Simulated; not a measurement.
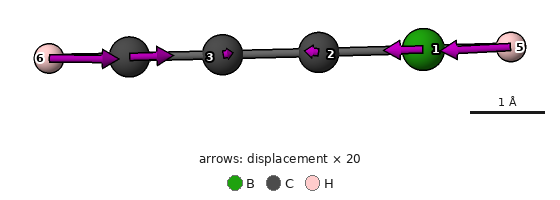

A relaxation of C$_{3}$H$_{2}$B (charge +1). The starting structure is drawn; purple arrows show the displacements, magnified 20 times. The two geometries are superimposed by the best rigid fit.

A ball-and-stick model, seen at a tilt.



All numbers below come from RKS PBE0-D4/def2-TZVP.

The input:
```yaml
crystal:
  periodic: [false, false, false]
  atoms:
    - {symbol: B, position_ang: [-0.543674, -2.826698, -0.146006]}
    - {symbol: C, position_ang: [-0.180986, -1.461783, 0.022831]}
    - {symbol: C, position_ang: [0.155479, -0.208052, 0.182531]}
    - {symbol: C, position_ang: [0.483203, 1.006785, 0.335861]}
    - {symbol: H, position_ang: [-0.847704, -3.969708, -0.287292]}
    - {symbol: H, position_ang: [0.767604, 2.052172, 0.474909]}
basis:
  gaussian: {orbitals: def2-TZVP}
total_charge: 1
hamiltonian: {xc: pbe0, dispersion: d4}
relax: {f_tol: 0.005, max_steps: 200}
```

Run as
```bash
dft run in.yaml --threads 2 --pin off --events-out ev --progress --plain --max-ram 4352MiB
```

Question: Which element moves most?

Answer: Hydrogen: up to 0.049 Å, against 0.031 Å for carbon.

Question: Describe the change and its energy.

Answer: The largest moves after the best rigid fit, 0.049 Å, are those of H5 and H6. Largest moves by element: H 0.049 Å, C 0.031 Å, B 0.028 Å. Among the contacts that change: C3–C4 1.268 → 1.245 Å, B1–H5 1.191 → 1.170 Å, C2–C3 1.308 → 1.290 Å, B1–C2 1.422 → 1.405 Å. The energy falls by 0.053 eV in 3 geometry steps. Largest force component: 1.2 eV/Å at the start, 0.0042 eV/Å at the end. The run took 94 s on 2 threads of Arm Neoverse V1 (shared host).
